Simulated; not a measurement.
# Geometry relaxation, with input and output: C₂H₄GaN (charge −1)

System: C₂H₄GaN, charge −1, multiplicity 2.
Method: r2SCAN/def2-SVP, UKS.

The geometry comes from this level: PBE0-D4/def2-TZVP. Figures and captions count atoms from 1; the log counts them from 0 in places.

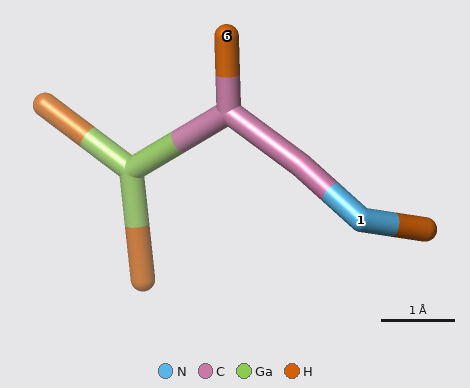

*The input geometry (stick view, seen at a tilt; atoms are numbered from 1 in the order of the input). Sticks mark near contacts.*

**Summary**

- outcome: converged
- total energy: −2057.743976 hartree
- basis functions: 94
- largest force: 0.010 eV/Å
- ⟨S²⟩: 0.755
- SCF solution under orbital rotations: stable
- hardware: 1 thread of Arm Neoverse V1, 24 GiB of memory available, shared host
- wall time: 3.8 min
- peak memory: 0.24 GiB

**The input**
```yaml
crystal:
  periodic: [false, false, false]
  atoms:
    - {symbol: "N", position_ang: [0.336900, 2.061700, -0.854600]}
    - {symbol: C, position_ang: [0.365600, 1.114900, -0.096000]}
    - {symbol: C, position_ang: [0.472300, 0.025700, 0.622800]}
    - {symbol: Ga, position_ang: [-0.381300, -1.593600, 0.007200]}
    - {symbol: H, position_ang: [-0.411400, 2.740600, -0.770200]}
    - {symbol: H, position_ang: [1.040500, 0.073900, 1.545200]}
    - {symbol: H, position_ang: [-0.231900, -2.886400, 0.876300]}
    - {symbol: H, position_ang: [-1.190600, -1.536800, -1.330700]}
basis:
  gaussian:
    orbitals: def2-SVP
relax: {}
total_charge: -1
magnetization:
  spin_polarized: true
  initial_magnetization: 1
hamiltonian:
  xc: {name: r2SCAN}
```

Run as:
```bash
dft run job.yaml --threads 1 --pin off --max-ram 3480MiB --events-out events.jsonl --progress --plain --runs-dir runs
```

**Output**
```
The last accepted step is kept in runs//last_step.txt (removed where the run ends without a failure and the disk answers)
Functional definition: r2SCAN
  name "r2SCAN"
  parameter k0 = 0.174
  parameter k1 = 0.065
  parameter a1 = 4.9479
  exchange = r2scan_x(k0 = k0, k1 = k1, a1 = a1)
  correlation = r2scan_c
1075 factors; their error is unknown
mean field evaluation 1: about -55990.0355 eV, gradient 3.0e1 eV
mean field evaluation 2: about -55985.2666 eV, gradient 4.4e1 eV
mean field evaluation 4: about -55993.6768 eV, gradient 4.3e0 eV
mean field evaluation 8: about -55993.7683 eV, gradient 1.5e-1 eV
mean field evaluation 16: about -55993.7196 eV, gradient 2.2e-3 eV
mean field -55993.71961912 eV, -2057.7312420963 hartree, gradient 3.8e-5 eV, S^2 0.762522; 1 other end points of the search recorded, 0 dependent functions left out
the calculation of the forces begins
reference -55993.71963372 eV, -2057.7312426327 hartree; 28, 27 occupied and 66, 67 virtual orbitals, 1075 factors
relax step   1: F+E_penalty+E_count = -55993.71961912 eV  Δ(F+E_penalty+E_count) = +0.000e0 eV  max|allowed force component| = 2.022e0 eV/Å  Δτ_max = 0.0000 Å  (51 SCF iters, accepted)
these checks for a lower state are left out or cut short: starts, cluster_reference, orbital_swaps, neighbouring_geometries, increment
1075 factors; their error is unknown
mean field evaluation 32: about -55993.7428 eV, gradient 1.8e-4 eV
mean field -55993.74283536 eV, -2057.7320952773 hartree, gradient 1.9e-5 eV, S^2 0.765857; 0 other end points of the search recorded, 0 dependent functions left out
[... from here on the field's lines of each further geometry are left out, up to the last ...]
relax step   2: F+E_penalty+E_count = -55993.74283536 eV  Δ(F+E_penalty+E_count) = -2.322e-2 eV  max|allowed force component| = 1.081e0 eV/Å  Δτ_max = 0.1703 Å  (44 SCF iters, accepted)
relax step   3: F+E_penalty+E_count = -55993.76951189 eV  Δ(F+E_penalty+E_count) = -2.668e-2 eV  max|allowed force component| = 1.266e0 eV/Å  Δτ_max = 0.1938 Å  (44 SCF iters, accepted)
relax step   4: F+E_penalty+E_count = -55993.81854055 eV  Δ(F+E_penalty+E_count) = -4.903e-2 eV  max|allowed force component| = 8.109e-1 eV/Å  Δτ_max = 0.1037 Å  (39 SCF iters, accepted)
relax step   5: F+E_penalty+E_count = -55993.86288180 eV  Δ(F+E_penalty+E_count) = -4.434e-2 eV  max|allowed force component| = 3.799e-1 eV/Å  Δτ_max = 0.0610 Å  (41 SCF iters, accepted)
relax step   6: F+E_penalty+E_count = -55993.98870251 eV  Δ(F+E_penalty+E_count) = -1.258e-1 eV  max|allowed force component| = 8.033e-1 eV/Å  Δτ_max = 0.1955 Å  (43 SCF iters, accepted)
relax step   7: F+E_penalty+E_count = -55994.01294330 eV  Δ(F+E_penalty+E_count) = -2.424e-2 eV  max|allowed force component| = 9.135e-1 eV/Å  Δτ_max = 0.1913 Å  (45 SCF iters, accepted)
relax step   8: F+E_penalty+E_count = -55994.05221730 eV  Δ(F+E_penalty+E_count) = -3.927e-2 eV  max|allowed force component| = 6.012e-1 eV/Å  Δτ_max = 0.0769 Å  (39 SCF iters, accepted)
relax step   9: F+E_penalty+E_count = -55994.05951619 eV  Δ(F+E_penalty+E_count) = -7.299e-3 eV  max|allowed force component| = 3.367e-1 eV/Å  Δτ_max = 0.0262 Å  (38 SCF iters, accepted)
relax step  10: F+E_penalty+E_count = -55994.06208984 eV  Δ(F+E_penalty+E_count) = -2.574e-3 eV  max|allowed force component| = 1.029e-1 eV/Å  Δτ_max = 0.0353 Å  (40 SCF iters, accepted)
relax step  11: F+E_penalty+E_count = -55994.06256670 eV  Δ(F+E_penalty+E_count) = -4.769e-4 eV  max|allowed force component| = 1.610e-1 eV/Å  Δτ_max = 0.0393 Å  (40 SCF iters, accepted)
relax step  12: F+E_penalty+E_count = -55994.06404500 eV  Δ(F+E_penalty+E_count) = -1.478e-3 eV  max|allowed force component| = 7.380e-2 eV/Å  Δτ_max = 0.0101 Å  (40 SCF iters, accepted)
relax step  13: F+E_penalty+E_count = -55994.06437145 eV  Δ(F+E_penalty+E_count) = -3.265e-4 eV  max|allowed force component| = 1.038e-1 eV/Å  Δτ_max = 0.0440 Å  (38 SCF iters, accepted)
relax step  14: F+E_penalty+E_count = -55994.06508687 eV  Δ(F+E_penalty+E_count) = -7.154e-4 eV  max|allowed force component| = 4.794e-2 eV/Å  Δτ_max = 0.0099 Å  (41 SCF iters, accepted)
relax step  15: F+E_penalty+E_count = -55994.06562465 eV  Δ(F+E_penalty+E_count) = -5.378e-4 eV  max|allowed force component| = 3.716e-2 eV/Å  Δτ_max = 0.0495 Å  (39 SCF iters, accepted)
relax step  16: F+E_penalty+E_count = -55994.06574074 eV  Δ(F+E_penalty+E_count) = -1.161e-4 eV  max|allowed force component| = 6.880e-2 eV/Å  Δτ_max = 0.0200 Å  (39 SCF iters, accepted)
relax step  17: F+E_penalty+E_count = -55994.06590207 eV  Δ(F+E_penalty+E_count) = -1.613e-4 eV  max|allowed force component| = 2.317e-2 eV/Å  Δτ_max = 0.0056 Å  (33 SCF iters, accepted)
relax step  18: F+E_penalty+E_count = -55994.06599737 eV  Δ(F+E_penalty+E_count) = -9.530e-5 eV  max|allowed force component| = 1.384e-2 eV/Å  Δτ_max = 0.0082 Å  (40 SCF iters, accepted)
relax step  19: F+E_penalty+E_count = -55994.06608231 eV  Δ(F+E_penalty+E_count) = -8.494e-5 eV  max|allowed force component| = 2.366e-2 eV/Å  Δτ_max = 0.0148 Å  (39 SCF iters, accepted)
relax step  20: F+E_penalty+E_count = -55994.06611472 eV  Δ(F+E_penalty+E_count) = -3.241e-5 eV  max|allowed force component| = 1.343e-2 eV/Å  Δτ_max = 0.0083 Å  (41 SCF iters, accepted)
the calculation of the forces begins
reference -55994.06613727 eV, -2057.7439764035 hartree; 28, 27 occupied and 66, 67 virtual orbitals, 1075 factors
relax step  21: F+E_penalty+E_count = -55994.06612342 eV  Δ(F+E_penalty+E_count) = -8.703e-6 eV  max|allowed force component| = 9.219e-3 eV/Å  Δτ_max = 0.0042 Å  (30 SCF iters, accepted)
1075 factors; their error is unknown
mean field evaluation 192: about -55994.0661 eV, gradient 5.8e-5 eV
```

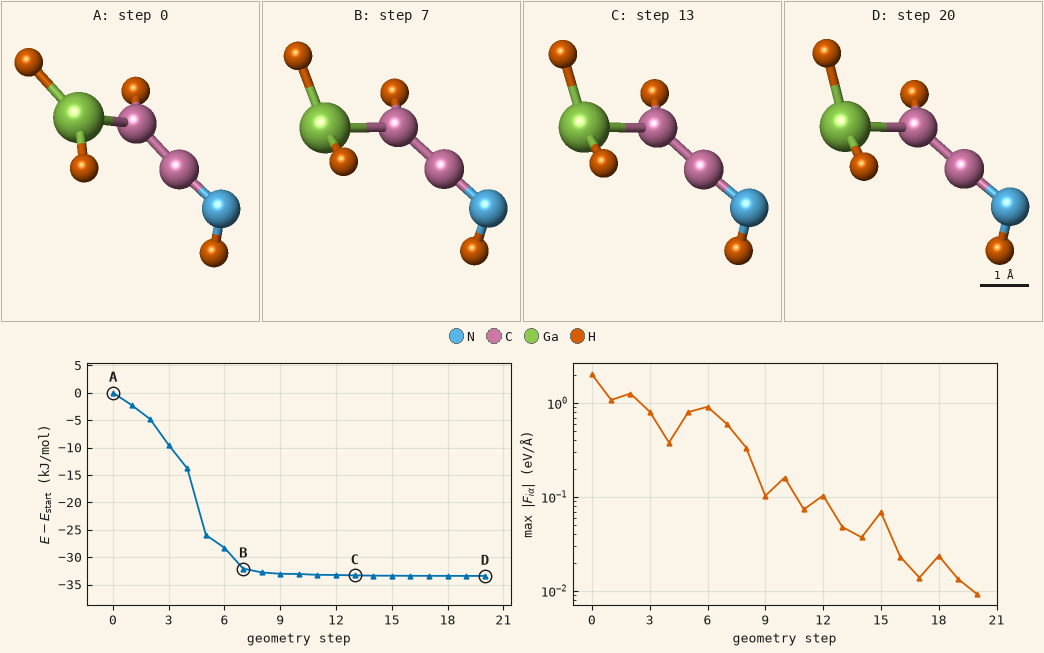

*Frames of the relaxation (ball-and-stick view, seen at a tilt) above the curves, on which the letters mark them (the first geometry is step 0 here and step 1 in the log).*

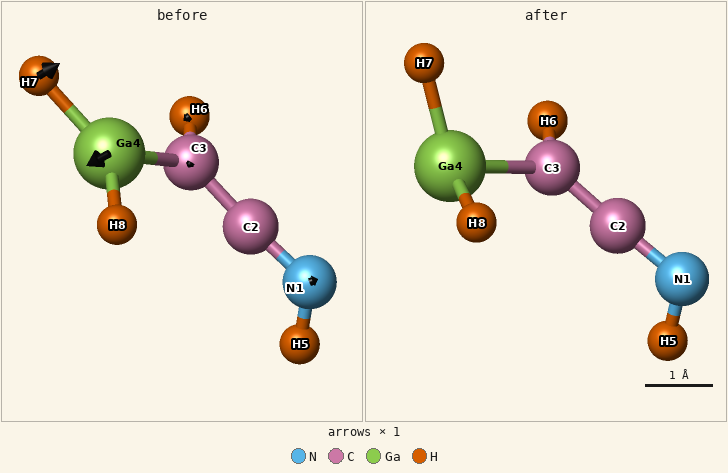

*Before (left) and after (right) the relaxation, at one scale (ball-and-stick view, seen at a tilt). The black arrows give the displacements, at true length.*

The largest move after the best rigid fit is that of Ga4, 0.42 Å. By element the largest moves are Ga 0.42 Å, H 0.40 Å, N 0.13 Å, C 0.09 Å. Among the contacts that change: C3–Ga4 1.931 → 2.034 Å, Ga4–H7 1.565 → 1.614 Å, N1–C2 1.214 → 1.252 Å, N1–H5 1.014 → 1.029 Å. Among the angles that change: C3–Ga4–H7 118.3° → 108.3°, H7–Ga4–H8 123.7° → 114.1°, C3–Ga4–H8 118.1° → 110.5°. Over 20 geometry steps the energy falls by 33.4 kJ/mol. The largest force component goes from 2 to 0.0092 eV/Å. (Atoms are counted from 1 in the order of the input.)

```
mean field -55994.06612342 eV, -2057.7439758946 hartree, gradient 2.1e-5 eV, S^2 0.755175; 1 other end points of the search recorded, 0 dependent functions left out
the calculation of the forces begins
reference -55994.06613727 eV, -2057.7439764035 hartree; 28, 27 occupied and 66, 67 virtual orbitals, 1075 factors
Total energy: -55994.06613727 eV, -2057.7439764035 hartree
Atom 0 at     0.458914     2.098960    -0.906097 Å, force     0.003034    -0.009219    -0.003245 eV/Å
Atom 1 at     0.403471     1.135133    -0.108306 Å, force     0.002136     0.006308     0.001897 eV/Å
Atom 2 at     0.379995     0.053146     0.626582 Å, force    -0.000595     0.000152    -0.007580 eV/Å
Atom 3 at    -0.737239    -1.598542     0.227550 Å, force     0.000131    -0.001467     0.002089 eV/Å
Atom 4 at    -0.331303     2.746572    -0.780613 Å, force    -0.004291     0.003820     0.003521 eV/Å
Atom 5 at     0.917787     0.072211     1.583402 Å, force     0.000036     0.000146     0.004892 eV/Å
Atom 6 at     0.106841    -2.901034     0.669558 Å, force    -0.001691     0.001280    -0.002102 eV/Å
Atom 7 at    -1.198366    -1.606445    -1.312076 Å, force     0.001240    -0.001020     0.000527 eV/Å
Dipole moment:    -0.021017     0.467875     0.242354 e Å
```

**Trajectory as extended XYZ (Å, eV, eV/Å), 13 of the 21 frames kept, from step=1 to step=21**
```
8
Properties=species:S:1:pos:R:3:forces:R:3 step=1 energy=-55993.71962
N     0.3369    2.0617   -0.8546    0.7494   1.6955  -2.0223
C     0.3656    1.1149   -0.0960    0.0570  -1.2366   1.6397
C     0.4723    0.0257    0.6228   -0.0244   0.0806  -0.1397
Ga   -0.3813   -1.5936    0.0072   -0.2662  -0.6601  -0.0697
H    -0.4114    2.7406   -0.7702   -0.6630   0.2758   0.2428
H     1.0405    0.0739    1.5452    0.2023  -0.0258   0.3613
H    -0.2319   -2.8864    0.8763    0.0182  -0.1382   0.1090
H    -1.1906   -1.5368   -1.3307   -0.0733   0.0088  -0.1211
8
Properties=species:S:1:pos:R:3:forces:R:3 step=3 energy=-55993.76951
N     0.3933    2.1140   -0.8952   -1.1370   1.1936   0.2202
C     0.4209    1.1366   -0.1211    0.0165   0.0030   0.2143
C     0.5082    0.0226    0.5829   -0.1238   0.2174  -0.0284
Ga   -0.3959   -1.6284    0.0139   -0.1522  -0.1706   0.0270
H    -0.4638    2.7736   -0.7221    1.2661  -1.1957  -0.2543
H     0.9752    0.0786    1.5785    0.0643  -0.0267  -0.1697
H    -0.2255   -2.9240    0.8938    0.0406   0.0153   0.0159
H    -1.2123   -1.5729   -1.3307    0.0255  -0.0364  -0.0251
8
Properties=species:S:1:pos:R:3:forces:R:3 step=4 energy=-55993.81854
N     0.4108    2.1845   -0.8658    0.2827  -0.8109   0.4930
C     0.4920    1.1622   -0.1253   -0.4466   0.7466  -0.2702
C     0.4676    0.0496    0.5897    0.1688   0.1796  -0.3183
Ga   -0.4221   -1.6190   -0.0080   -0.2039   0.0382   0.0581
H    -0.4678    2.7150   -0.7158    0.0558  -0.1288   0.0895
H     0.9803    0.0440    1.5658   -0.0793   0.0159  -0.1563
H    -0.2009   -2.8733    0.9098    0.0720  -0.0957   0.0383
H    -1.2598   -1.6629   -1.3503    0.1506   0.0551   0.0658
8
Properties=species:S:1:pos:R:3:forces:R:3 step=6 energy=-55993.98870
N     0.4376    2.1812   -0.8617   -0.4655   0.8033  -0.2258
C     0.4439    1.1761   -0.1307    0.0358  -0.7152   0.2090
C     0.4456    0.0429    0.5296    0.2555   0.0273   0.2127
Ga   -0.6261   -1.5917    0.1438   -0.4874  -0.0930   0.1233
H    -0.4298    2.7394   -0.6932    0.3948  -0.1039  -0.1305
H     0.9721    0.0324    1.4936    0.0128   0.0447   0.0369
H    -0.1045   -2.9250    0.8864    0.1257   0.1594  -0.2102
H    -1.1388   -1.6554   -1.3677    0.1283  -0.1226  -0.0154
8
Properties=species:S:1:pos:R:3:forces:R:3 step=8 energy=-55994.05222
N     0.4352    2.1548   -0.8785   -0.1986   0.5896  -0.2261
C     0.4285    1.1617   -0.1286   -0.0085  -0.6012   0.2211
C     0.4191    0.0414    0.5489    0.0877   0.1039   0.0674
Ga   -0.7370   -1.5723    0.1838   -0.1100  -0.1471  -0.0319
H    -0.3795    2.7605   -0.6753    0.1606   0.0121  -0.1066
H     0.9750    0.0310    1.4946    0.0212  -0.0261   0.0571
H    -0.0175   -2.8705    0.8341   -0.0170   0.0700  -0.0898
H    -1.1237   -1.7066   -1.3791    0.0646  -0.0013   0.1088
8
Properties=species:S:1:pos:R:3:forces:R:3 step=9 energy=-55994.05952
N     0.4263    2.1464   -0.8927   -0.0680   0.2651  -0.0407
C     0.4173    1.1573   -0.1298   -0.0324  -0.3367   0.1010
C     0.4062    0.0458    0.5631    0.0732   0.1048  -0.0009
Ga   -0.7431   -1.5801    0.1922   -0.0870  -0.0686   0.0003
H    -0.3608    2.7788   -0.6770    0.0605   0.0093  -0.0857
H     0.9802    0.0347    1.4987    0.0105  -0.0199   0.0264
H    -0.0117   -2.8794    0.8149    0.0126   0.0413  -0.0442
H    -1.1142   -1.7036   -1.3694    0.0305   0.0047   0.0439
8
Properties=species:S:1:pos:R:3:forces:R:3 step=11 energy=-55994.06257
N     0.4283    2.1306   -0.9035    0.0535  -0.1494   0.1594
C     0.4074    1.1429   -0.1288   -0.0520   0.1610  -0.1186
C     0.3983    0.0422    0.5784   -0.0025   0.0394   0.0771
Ga   -0.7616   -1.5923    0.2095    0.0570   0.0323   0.0318
H    -0.3389    2.7876   -0.7014   -0.0110  -0.0381  -0.0280
H     0.9594    0.0423    1.5252   -0.0130  -0.0192  -0.0881
H     0.0362   -2.8773    0.7702   -0.0070  -0.0190  -0.0039
H    -1.1290   -1.6761   -1.3496   -0.0249  -0.0071  -0.0298
8
Properties=species:S:1:pos:R:3:forces:R:3 step=13 energy=-55994.06437
N     0.4437    2.1257   -0.8994   -0.0326   0.0410  -0.0131
C     0.3920    1.1433   -0.1255    0.1038  -0.0607   0.0931
C     0.3860    0.0478    0.5899   -0.0452   0.0165  -0.0203
Ga   -0.7489   -1.5954    0.2159   -0.0033  -0.0331   0.0152
H    -0.3263    2.7858   -0.7220   -0.0165   0.0109  -0.0391
H     0.9466    0.0510    1.5344    0.0048   0.0087  -0.0174
H     0.0587   -2.8902    0.7437   -0.0006   0.0121  -0.0061
H    -1.1518   -1.6680   -1.3369   -0.0104   0.0046  -0.0124
8
Properties=species:S:1:pos:R:3:forces:R:3 step=14 energy=-55994.06509
N     0.4446    2.1283   -0.8963   -0.0260  -0.0150   0.0078
C     0.3983    1.1448   -0.1220    0.0479   0.0088   0.0205
C     0.3871    0.0480    0.5909   -0.0236  -0.0005  -0.0178
Ga   -0.7506   -1.5949    0.2144    0.0084  -0.0056   0.0110
H    -0.3336    2.7813   -0.7270    0.0019   0.0042  -0.0136
H     0.9501    0.0471    1.5335   -0.0013   0.0053   0.0049
H     0.0565   -2.8873    0.7457    0.0010  -0.0003  -0.0054
H    -1.1521   -1.6673   -1.3391   -0.0083   0.0030  -0.0073
8
Properties=species:S:1:pos:R:3:forces:R:3 step=16 energy=-55994.06574
N     0.4599    2.1127   -0.9003   -0.0108   0.0282  -0.0173
C     0.4000    1.1405   -0.1138   -0.0121  -0.0377   0.0133
C     0.3724    0.0505    0.6098    0.0575   0.0295   0.0688
Ga   -0.7436   -1.6043    0.2255   -0.0008   0.0070  -0.0146
H    -0.3221    2.7683   -0.7610    0.0102  -0.0111   0.0000
H     0.9218    0.0637    1.5630   -0.0399  -0.0069  -0.0551
H     0.1028   -2.8949    0.6951   -0.0033  -0.0058  -0.0020
H    -1.1910   -1.6366   -1.3184   -0.0008  -0.0032   0.0070
8
Properties=species:S:1:pos:R:3:forces:R:3 step=18 energy=-55994.06600
N     0.4583    2.1107   -0.9012    0.0008  -0.0009  -0.0013
C     0.4029    1.1393   -0.1127   -0.0075   0.0060  -0.0066
C     0.3795    0.0509    0.6128   -0.0048   0.0092  -0.0039
Ga   -0.7405   -1.6010    0.2246   -0.0025   0.0032  -0.0047
H    -0.3275    2.7620   -0.7645    0.0022  -0.0098   0.0015
H     0.9204    0.0659    1.5678    0.0096  -0.0050   0.0138
H     0.0989   -2.8973    0.6914   -0.0007  -0.0029  -0.0030
H    -1.1920   -1.6304   -1.3179    0.0027   0.0001   0.0041
8
Properties=species:S:1:pos:R:3:forces:R:3 step=19 energy=-55994.06608
N     0.4590    2.1047   -0.9038    0.0033  -0.0117   0.0013
C     0.4032    1.1373   -0.1103   -0.0011   0.0171  -0.0063
C     0.3800    0.0527    0.6207   -0.0124  -0.0022  -0.0210
Ga   -0.7378   -1.5996    0.2268   -0.0041  -0.0049  -0.0038
H    -0.3291    2.7543   -0.7741   -0.0024  -0.0045   0.0034
H     0.9180    0.0701    1.5768    0.0142  -0.0007   0.0237
H     0.1032   -2.9011    0.6777   -0.0002   0.0043  -0.0008
H    -1.1964   -1.6185   -1.3138    0.0026   0.0026   0.0035
8
Properties=species:S:1:pos:R:3:forces:R:3 step=21 energy=-55994.06612
N     0.4589    2.0990   -0.9061    0.0030  -0.0092  -0.0032
C     0.4035    1.1351   -0.1083    0.0021   0.0063   0.0019
C     0.3800    0.0531    0.6266   -0.0006   0.0002  -0.0076
Ga   -0.7372   -1.5985    0.2276    0.0001  -0.0015   0.0021
H    -0.3313    2.7466   -0.7806   -0.0043   0.0038   0.0035
H     0.9178    0.0722    1.5834    0.0000   0.0001   0.0049
H     0.1068   -2.9010    0.6696   -0.0017   0.0013  -0.0021
H    -1.1984   -1.6064   -1.3121    0.0012  -0.0010   0.0005
```
